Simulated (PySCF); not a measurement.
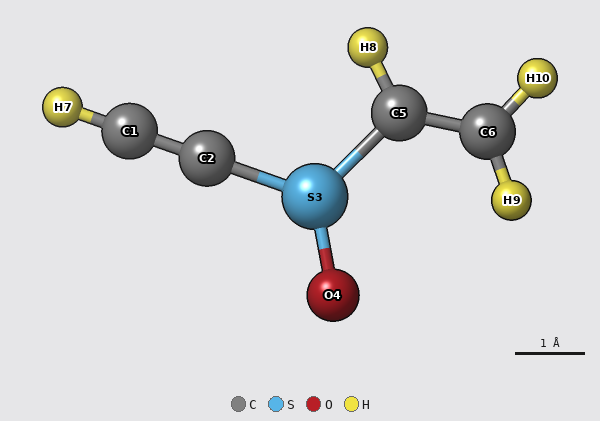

*The starting structure (ball-and-stick view, seen on its broad side; atoms are numbered from 1 in the order of the input).*

Bond lengths as drawn: C–C 1.21 to 1.32 Å, C–H 1.05 to 1.08 Å, C–S 1.68 to 1.74 Å and O–S 1.48 Å.

Saddle-point search of C4H4OS

The run: saddle-point search of C4H4OS, SMILES C#C[S@](=O)C=C. Method and program: PBE0-D3(BJ)/def2-SVP saddle search from the GFN2-xTB point and Hessian, gas phase (PySCF 2.14.0).

## Log
```
step      E/eV     max force
  0    -17070.18612   2.4556
  1    -17070.30014   0.3658
  2    -17070.29913   0.3446
  3    -17070.30818   0.2445
  4    -17070.30580   0.2288
  5    -17070.30916   0.0513
  6    -17070.30920   0.0206
  7    -17070.30921   0.0032
```

## Trajectory as extended XYZ (Å, eV, eV/Å), 8 frames, from step=0 to step=7
```
10
Properties=species:S:1:pos:R:3:forces:R:3 step=0 energy=-17070.18612
C     2.9857    0.4011   -0.2589    0.2410   0.0520  -0.0210
C     1.8794   -0.0688   -0.1660   -2.4160  -0.3870   0.2080
S     0.3368   -0.7280   -0.0366    0.8880   1.1550  -0.0670
O     0.1521   -2.1988   -0.0344   -0.4430  -1.0310   0.0290
C    -0.9647    0.4269    0.0890    1.0280  -0.5650  -0.0950
C    -2.2374    0.0748    0.1976    0.0470  -0.2500  -0.0060
H     3.9469    0.8149   -0.3396    1.0140   0.4000  -0.0850
H    -0.5588    1.4215    0.0627    0.1680   0.7330  -0.0080
H    -2.5290   -0.9600    0.2134   -0.1610  -0.6330   0.0080
H    -3.0110    0.8163    0.2728   -0.3670   0.5260   0.0370
10
Properties=species:S:1:pos:R:3:forces:R:3 step=1 energy=-17070.30014
C     2.9350    0.4157   -0.2544    0.1510   0.2280  -0.0120
C     1.8137   -0.0495   -0.1604   -0.1750  -0.3210   0.0120
S     0.3397   -0.7760   -0.0373    0.0940   0.1290  -0.0070
O     0.0696   -2.2549   -0.0274    0.0020   0.1170   0.0000
C    -0.9031    0.4041    0.0835   -0.1620  -0.0590   0.0140
C    -2.1923    0.0731    0.1936    0.0130  -0.0020  -0.0010
H     3.8983    0.8834   -0.3346    0.0730  -0.0580  -0.0070
H    -0.5016    1.4205    0.0579    0.0360   0.0100  -0.0030
H    -2.5092   -0.9696    0.2114   -0.0250  -0.0770   0.0020
H    -2.9501    0.8531    0.2677   -0.0070   0.0340   0.0010
10
Properties=species:S:1:pos:R:3:forces:R:3 step=2 energy=-17070.29913
C     2.9246    0.4490   -0.2535   -0.1100  -0.3220   0.0070
C     1.8343   -0.0964   -0.1625    0.1600   0.3050  -0.0120
S     0.3415   -0.7679   -0.0373   -0.0900  -0.3100   0.0050
O     0.0226   -2.2389   -0.0231    0.0690   0.1810  -0.0060
C    -0.9012    0.4116    0.0836    0.0540   0.0870  -0.0040
C    -2.1858    0.0654    0.1929   -0.0280  -0.0070   0.0030
H     3.9021    0.8860   -0.3349    0.0120   0.0840   0.0000
H    -0.5008    1.4296    0.0581   -0.0350  -0.0070   0.0030
H    -2.4914   -0.9827    0.2097   -0.0080   0.0000   0.0010
H    -2.9459    0.8441    0.2670   -0.0220  -0.0100   0.0030
10
Properties=species:S:1:pos:R:3:forces:R:3 step=3 energy=-17070.30818
C     2.9657    0.4066   -0.2571    0.0190   0.0090  -0.0020
C     1.8307   -0.0327   -0.1617    0.0690   0.0620  -0.0060
S     0.3454   -0.7228   -0.0375   -0.0770  -0.2320   0.0040
O     0.0718   -2.2019   -0.0275    0.0100   0.1370   0.0000
C    -0.9272    0.4240    0.0856   -0.0330   0.1440   0.0050
C    -2.2065    0.0516    0.1948    0.0180  -0.0040  -0.0010
H     3.9617    0.8058   -0.3405   -0.0510  -0.0190   0.0040
H    -0.5595    1.4562    0.0628   -0.0080  -0.0790   0.0000
H    -2.4977   -1.0009    0.2107    0.0250  -0.0020  -0.0020
H    -2.9844    0.8140    0.2704    0.0270  -0.0160  -0.0020
10
Properties=species:S:1:pos:R:3:forces:R:3 step=4 energy=-17070.30580
C     2.9660    0.3946   -0.2574    0.0930   0.1220  -0.0070
C     1.8348   -0.0509   -0.1623   -0.1870  -0.1310   0.0150
S     0.3372   -0.7228   -0.0367    0.0660   0.0940  -0.0050
O     0.0129   -2.1891   -0.0223    0.0630  -0.0180  -0.0070
C    -0.9195    0.4457    0.0853   -0.0650  -0.1070   0.0050
C    -2.1915    0.0488    0.1935    0.0300   0.0080  -0.0020
H     3.9481    0.8243   -0.3390    0.0110  -0.0530  -0.0020
H    -0.5512    1.4742    0.0623    0.0040   0.0180   0.0000
H    -2.4483   -1.0139    0.2064   -0.0040   0.0480   0.0010
H    -2.9884    0.7890    0.2702   -0.0120   0.0190   0.0020
10
Properties=species:S:1:pos:R:3:forces:R:3 step=5 energy=-17070.30916
C     2.9606    0.4079   -0.2566    0.0090  -0.0060  -0.0020
C     1.8282   -0.0370   -0.1617   -0.0090  -0.0030   0.0010
S     0.3407   -0.7267   -0.0372    0.0180   0.0480  -0.0010
O     0.0587   -2.2008   -0.0265   -0.0160  -0.0280   0.0010
C    -0.9250    0.4309    0.0855    0.0020  -0.0370   0.0000
C    -2.2017    0.0528    0.1945   -0.0010   0.0040   0.0000
H     3.9541    0.8096   -0.3396    0.0000   0.0060   0.0000
H    -0.5506    1.4578    0.0618    0.0020   0.0140   0.0000
H    -2.4805   -1.0029    0.2094   -0.0020  -0.0010   0.0000
H    -2.9846    0.8085    0.2704   -0.0040   0.0040   0.0010
10
Properties=species:S:1:pos:R:3:forces:R:3 step=6 energy=-17070.30920
C     2.9624    0.4068   -0.2571   -0.0040   0.0030   0.0010
C     1.8295   -0.0372   -0.1615   -0.0010  -0.0020  -0.0010
S     0.3420   -0.7262   -0.0371   -0.0080  -0.0190   0.0000
O     0.0568   -2.2005   -0.0261    0.0050   0.0100  -0.0010
C    -0.9248    0.4292    0.0856    0.0030   0.0180   0.0000
C    -2.2020    0.0523    0.1944    0.0010  -0.0020   0.0000
H     3.9545    0.8117   -0.3398    0.0040  -0.0020  -0.0010
H    -0.5519    1.4573    0.0623   -0.0010  -0.0050   0.0010
H    -2.4827   -1.0029    0.2092    0.0010  -0.0010   0.0000
H    -2.9837    0.8094    0.2702    0.0010  -0.0010   0.0000
10
Properties=species:S:1:pos:R:3:forces:R:3 step=7 energy=-17070.30921
C     2.9622    0.4067   -0.2566   -0.0010  -0.0010  -0.0010
C     1.8291   -0.0370   -0.1619    0.0030   0.0010   0.0000
S     0.3414   -0.7255   -0.0373   -0.0010  -0.0020   0.0000
O     0.0565   -2.1997   -0.0264    0.0000   0.0010  -0.0010
C    -0.9250    0.4306    0.0854   -0.0010   0.0020   0.0000
C    -2.2017    0.0522    0.1946    0.0010  -0.0010   0.0000
H     3.9551    0.8099   -0.3396    0.0000   0.0000   0.0000
H    -0.5523    1.4585    0.0617    0.0000  -0.0010   0.0010
H    -2.4805   -1.0035    0.2096    0.0000   0.0000   0.0000
H    -2.9848    0.8079    0.2705    0.0000   0.0010   0.0010
```

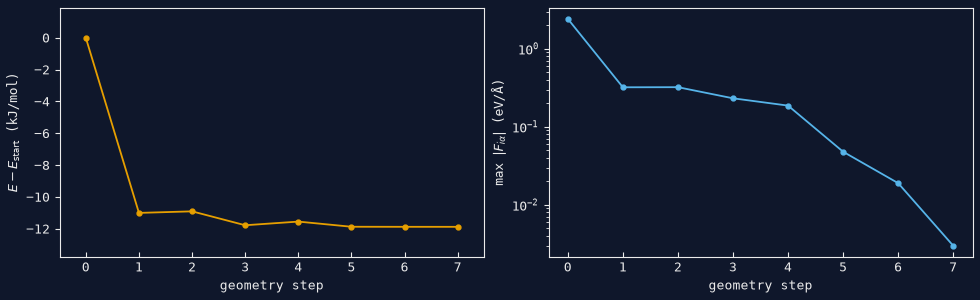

*Progress of the saddle-point search, step by step (steps are counted from 0).*

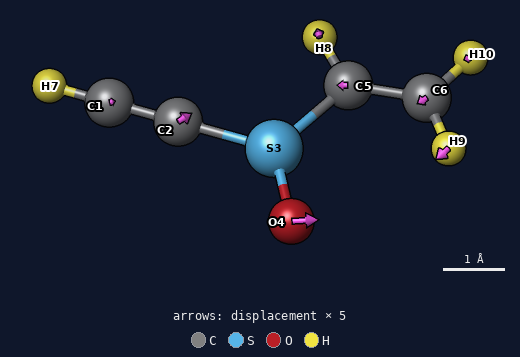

*The starting structure with the displacements as pink arrows, magnified 5 times (ball-and-stick view, seen at a tilt). The two geometries are laid on each other by the best rigid fit.*

The largest move after the best rigid fit is that of O4, 0.096 Å. Largest moves by element: O 0.096 Å, H 0.065 Å, C 0.060 Å, S 0.005 Å. Distances before and after: C2–S3 1.683 → 1.644 Å, S3–C5 1.745 → 1.719 Å, C1–H7 1.050 → 1.075 Å, S3–O4 1.482 → 1.502 Å. Among the angles that change: C2–S3–O4 120.2° → 125.7°, C1–C2–S3 179.9° → 176.6°, S3–C5–H8 109.2° → 112.3°. After 7 geometry steps the energy has fallen by 11.9 kJ/mol. The largest force component goes from 2.4 to 0.003 eV/Å. (Atoms are counted from 1 in the order of the input.)

The run was set up as follows.

## The input
```
{"job": {"xc": "PBE0", "basis": "def2-SVP", "kind": "refine"}, "charge": 0, "multiplicity": 1}
C      2.985690     0.401142    -0.258926
C      1.879417    -0.068803    -0.166042
S      0.336816    -0.727970    -0.036579
O      0.152121    -2.198770    -0.034363
C     -0.964729     0.426879     0.088971
C     -2.237413     0.074849     0.197617
H      3.946856     0.814857    -0.339573
H     -0.558774     1.421505     0.062723
H     -2.528981    -0.960004     0.213411
H     -3.011004     0.816317     0.272762
```

The first line tells a small driver script what to run in PySCF; the rest is the geometry in Å.

Run as:
```bash
OMP_NUM_THREADS=1 python <driver script> task.json out
```

## Results in brief

| quantity | value |
| --- | --- |
| outcome | converged |
| total energy | −627.322298 hartree |
| hardware | 1 CPU thread, shared host |
| wall time | 39 s |
| peak memory | 0.54 GiB |

Hardware: one thread of Arm Neoverse V2. The machine was shared with other jobs.
